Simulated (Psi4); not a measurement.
**TPSS/6-31G(d) (spherical functions) run of MnClO3 (MnO3Cl)**

What is the vertical ionisation energy of MnClO3 (MnO3Cl) at TPSS/6-31G* (spherical functions)? The job is set up through a Python script.

Program for the calculation: Psi4 1.11.

7 further runs of the same task are left out: 6 that didn't finish, 1 set aside as unsound or not needed. Runs told in other sessions of the task aren't counted.

**1. Starting point**

MnClO3: 5 atoms, total charge 0, spin state singlet. SMILES: `[O]=[Mn](=[O])(=[O])[Cl]`. The coordinates come from a PBE0-D4/def2-TZVP relaxation.

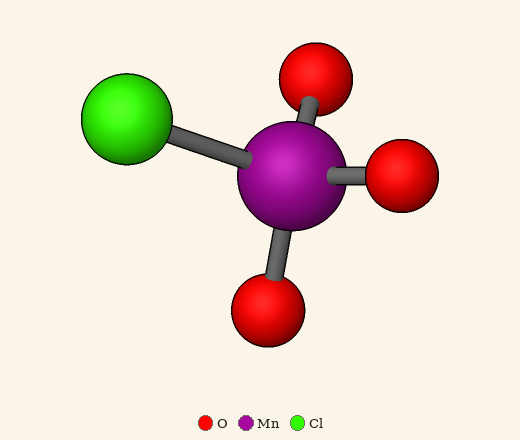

The structure, seen from a chosen angle (oxygen red, manganese purple, chlorine green).

**2. A single-point energy at TPSS/6-31G(d) (spherical functions)**

Input file job.py:

```python
import psi4

psi4.set_memory(2200000000)
psi4.set_num_threads(1)
psi4.set_output_file('psi4.out', False)

molecule = psi4.geometry("""
0 1
O     -0.552170    -0.393040     1.439090
Mn    -0.001390    -0.140740     0.020900
O      1.449920    -0.643810    -0.116550
O     -0.915550    -0.759800    -1.055840
Cl     0.019200     1.937370    -0.287600
symmetry c1
""")

options = {'basis': '6-31G*', 'reference': 'rks', 'puream': True, 'e_convergence': 1e-09, 'd_convergence': 1e-08, 'scf_type': 'pk', 'dft_radial_points': 99, 'dft_spherical_points': 590}
psi4.set_options(options)

E, wfn = psi4.energy('tpss', return_wfn=True)
psi4.oeprop(wfn, 'MAYER_INDICES', 'WIBERG_LOWDIN_INDICES', 'LOWDIN_CHARGES')
print(f'total energy {E:.8f} hartree = {E * 27.211386:.5f} eV')
```

The run is started by

```sh
$ python job.py
```

psi4.out:

```text
[...]
  Running in c1 symmetry.
[...]
  Nuclear repulsion =  425.843000440780429
[...]
  Multiplicity = 1
[...]
  Nalpha       = 33
  Nbeta        = 33
[...]
    Number of basis functions: 94
[...]
   @RKS iter   1: -1825.50772000371671    1.04007e+01   5.22145e-02 DIIS/ADIIS
[...]
   @RKS iter  19: -1836.87636335900334    1.13687e-12   1.18676e-09 DIIS
[...]
    Orbital Energies [Eh]
    ---------------------
    Doubly Occupied:
       1A   -234.907032     2A   -101.020278     3A    -27.224897
       4A    -23.318004     5A    -23.318004     6A    -23.316106
       7A    -19.005037     8A    -19.004999     9A    -19.004999
      10A     -9.275604    11A     -7.054139    12A     -7.046411
      13A     -7.046411    14A     -3.250181    15A     -2.138022
      16A     -2.138021    17A     -2.125942    18A     -0.941895
      19A     -0.923827    20A     -0.923827    21A     -0.790445
      22A     -0.467545    23A     -0.467545    24A     -0.446107
      25A     -0.446105    26A     -0.444954    27A     -0.392979
      28A     -0.372250    29A     -0.356096    30A     -0.356096
      31A     -0.314388    32A     -0.314388    33A     -0.313504
[...]
  @RKS Final Energy: -1836.87636335900334
   => Energetics <=
    Nuclear Repulsion Energy =            425.8430004407804290
    One-Electron Energy =               -3376.4508922370932851
    Two-Electron Energy =                1219.6533761802893423
    DFT Exchange-Correlation Energy =    -105.9218477429798355
    Empirical Dispersion Energy =           0.0000000000000000
    VV10 Nonlocal Energy =                  0.0000000000000000
    Total Energy =                      -1836.8763633590033351
[...]
 Multipole Moments:
 ------------------------------------------------------------------------------------
     Multipole            Electronic (a.u.)      Nuclear  (a.u.)        Total (a.u.)
 ------------------------------------------------------------------------------------
 L = 1.  Multiply by 2.5417464519 to convert [e a0] to [Debye]
 Dipole X            :         -0.0011882            0.0013518            0.0001636
 Dipole Y            :         -0.1218310            0.1372277            0.0153966
 Dipole Z            :          0.0181213           -0.0203959           -0.0022746
 Magnitude           :                                                    0.0155646
[...]
```

The script printed:

```text
total energy -1836.87636336 hartree = -49983.95176 eV
```

It took 37 s on 1 thread of Intel Xeon Platinum 8488C (Sapphire Rapids), shared host; peak memory 1.1 GiB.

**3. The doublet cation: energy and gradient at UTPSS/6-31G(d) (spherical functions)**

Input file run.py:

```python
import psi4

psi4.set_memory('2200 MB')
psi4.set_num_threads(1)
psi4.core.set_output_file('output.dat', False)

geom = psi4.geometry("""
1 2
O     -0.552170    -0.393040     1.439090
Mn    -0.001390    -0.140740     0.020900
O      1.449920    -0.643810    -0.116550
O     -0.915550    -0.759800    -1.055840
Cl     0.019200     1.937370    -0.287600
units angstrom
symmetry c1
""")

psi4.set_options({
    'reference': 'uks',
    'puream': True,
    'e_convergence': 1e-09,
    'd_convergence': 1e-08,
    'scf_type': 'pk',
    'dft_radial_points': 99,
    'dft_spherical_points': 590,
    'maxiter': 100,
})

e_tot, wfn = psi4.gradient("tpss/6-31G*", return_wfn=True)
print('gradient / Eh bohr^-1')
print(e_tot.np.round(6))
print(f'energy = {wfn.energy():.10f} Eh')
for k, v in sorted(psi4.core.scalar_variables().items()):
    print(f'{k:45s} {v:18.10f}')
```

The run is started by

```sh
$ python run.py
```

output.dat:

```text
[...]
  Running in c1 symmetry.
[...]
  Nuclear repulsion =  425.843000440780429
[...]
  Multiplicity = 2
[...]
  Nalpha       = 33
  Nbeta        = 32
[...]
    Number of basis functions: 94
[...]
   @UKS iter   1: -1826.31882443298332    9.58963e+00   5.03803e-02 ADIIS/DIIS
[...]
   @UKS iter  46: -1836.44258139286990   -4.32010e-12   8.79875e-09 DIIS
[...]
   @S^2 Observed:                7.818116886E-01
[...]
    Orbital Energies [Eh]
    ---------------------
    Alpha Occupied:
       1A   -235.161906     2A   -101.298127     3A    -27.477683
       4A    -23.571664     5A    -23.570622     6A    -23.569101
       7A    -19.295082     8A    -19.295057     9A    -19.269971
      10A     -9.551143    11A     -7.328565    12A     -7.327926
      13A     -7.319290    14A     -3.502547    15A     -2.392575
      16A     -2.390122    17A     -2.377632    18A     -1.218350
      19A     -1.204379    20A     -1.180414    21A     -1.058311
      22A     -0.734825    23A     -0.726291    24A     -0.706558
      25A     -0.701447    26A     -0.698993    27A     -0.646751
      28A     -0.631462    29A     -0.630387    30A     -0.614479
      31A     -0.595644    32A     -0.578932    33A     -0.566369
[...]
  @UKS Final Energy: -1836.44258139286990
   => Energetics <=
    Nuclear Repulsion Energy =            425.8430004407804290
    One-Electron Energy =               -3359.1634260281480238
    Two-Electron Energy =                1202.4014072946449687
    DFT Exchange-Correlation Energy =    -105.5235631001474417
    Empirical Dispersion Energy =           0.0000000000000000
    VV10 Nonlocal Energy =                  0.0000000000000000
    Total Energy =                      -1836.4425813928698972
  UHF NO Occupations:
  HONO-2 :   31  A 1.9962202
  HONO-1 :   32  A 1.9892134
[...]
 Multipole Moments:
 ------------------------------------------------------------------------------------
     Multipole            Electronic (a.u.)      Nuclear  (a.u.)        Total (a.u.)
 ------------------------------------------------------------------------------------
 L = 1.  Multiply by 2.5417464519 to convert [e a0] to [Debye]
 Dipole X            :          0.0406848            0.0013518            0.0420366
 Dipole Y            :          0.1408285            0.1372277            0.2780561
 Dipole Z            :         -0.1197831           -0.0203959           -0.1401791
 Magnitude           :                                                    0.3142172
[...]
  -Total Gradient:
     Atom            X                  Y                   Z
    ------   -----------------  -----------------  -----------------
       1        0.005592820825     0.005877081041    -0.014753948164
       2        0.012533303064    -0.039474986379    -0.026674508507
       3       -0.042060637455     0.018442302982     0.006460970205
       4        0.024426242614     0.021687311414     0.032794823840
       5       -0.000508831620    -0.006381373347     0.002071305888
[...]
```

The script printed:

```text
gradient / Eh bohr^-1
[[ 0.005593  0.005877 -0.014754]
 [ 0.012533 -0.039475 -0.026675]
 [-0.042061  0.018442  0.006461]
 [ 0.024426  0.021687  0.032795]
 [-0.000509 -0.006381  0.002071]]
energy = -1836.4425813929 Eh
CURRENT ENERGY                                  -1836.4425813929
CURRENT REFERENCE ENERGY                        -1836.4425813929
DD SOLVATION ENERGY                                 0.0000000000
DFT FUNCTIONAL TOTAL ENERGY                     -1836.4425813929
DFT TOTAL ENERGY                                -1836.4425813929
DFT VV10 ENERGY                                     0.0000000000
DFT XC ENERGY                                    -105.5235631001
GRID ELECTRONS ALPHA                               32.9999999897
GRID ELECTRONS BETA                                31.9999999354
GRID ELECTRONS TOTAL                               64.9999999250
NUCLEAR REPULSION ENERGY                          425.8430004408
ONE-ELECTRON ENERGY                             -3359.1634260281
PCM POLARIZATION ENERGY                             0.0000000000
PE ENERGY                                           0.0000000000
SCF ITERATION ENERGY                            -1836.4425813929
SCF ITERATIONS                                     46.0000000000
SCF TOTAL ENERGY                                -1836.4425813929
TWO-ELECTRON ENERGY                              1202.4014072946
XC GRID RADIAL POINTS                              99.0000000000
XC GRID SPHERICAL POINTS                          590.0000000000
XC GRID TOTAL POINTS                           279917.0000000000
```

Run time: 2.2 min. Hardware: 1 thread of Intel Xeon Platinum 8488C (Sapphire Rapids), shared host; peak memory 1.1 GiB.

**4. What came out**

Level: TPSS/6-31G* (spherical functions).

```
                                          quantity           value
                      singlet MnClO3: total energy  -1836.87636 Eh
                     singlet MnClO3: dipole moment          0.04 D
                       singlet MnClO3: HOMO energy        -8.53 eV
                       singlet MnClO3: LUMO energy        -6.00 eV
                     singlet MnClO3: HOMO–LUMO gap         2.54 eV
                      doublet cation: total energy  -1836.44258 Eh
doublet cation: HOMO energy (highest over α and β)       -15.24 eV
 doublet cation: LUMO energy (lowest over α and β)       -15.06 eV
                              doublet cation: ⟨S²⟩           0.782
          doublet cation: largest force on an atom      2.533 eV/Å
vertical ionisation energy (to the doublet cation)       11.804 eV
```

**Reading.** The vertical ionisation energy comes to 11.80 eV (1139 kJ/mol). The negative HOMO energy of the first species, 8.53 eV, lies 3.27 eV below that difference.
